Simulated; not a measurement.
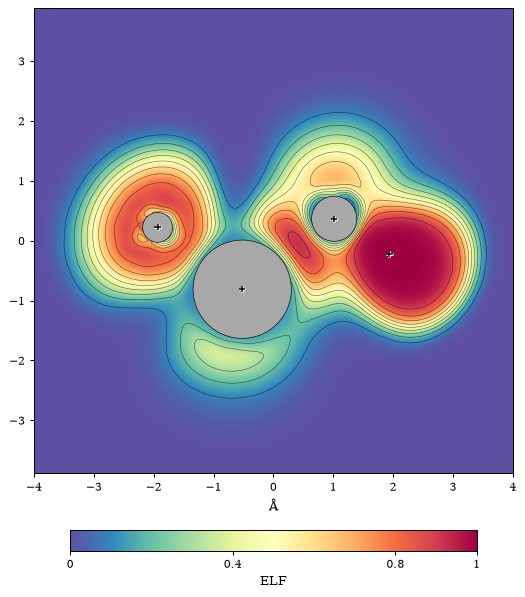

The ELF on a plane through atoms (crosses mark nuclei in the plane; grey discs cover the cores).

All numbers below come from RKS PBE0-D4/def2-TZVPP.

Candidates:
A. C2H7B···H2O
B. CH5FGe···H2
C. C3H7AlCl2

Question: Which system is this?

Answer: Candidate B: CH5FGe···H2 on the plane of atoms C5, Ge1 and F7, which holds Ge, C, F and H. Ge–F (1.75 Å): the ELF peaks at about 0.80 in the valence shell of F, 0.5 Å from its nucleus, and is about 0.25 at the midpoint. C–Ge (1.94 Å): the ELF peaks at about 0.90 in the valence shell of C, 0.7 Å from its nucleus, and is about 0.70 at the midpoint.

Run times: 3 timed runs behind this (PBE0-D4/def2-TZVPP; inputs of 10 to 13 atoms) took 4.9 to 10 s of wall time each, on 4 to 8 threads of Intel Xeon at 2.5 GHz. The hosts were shared with other jobs. The program was a development build.
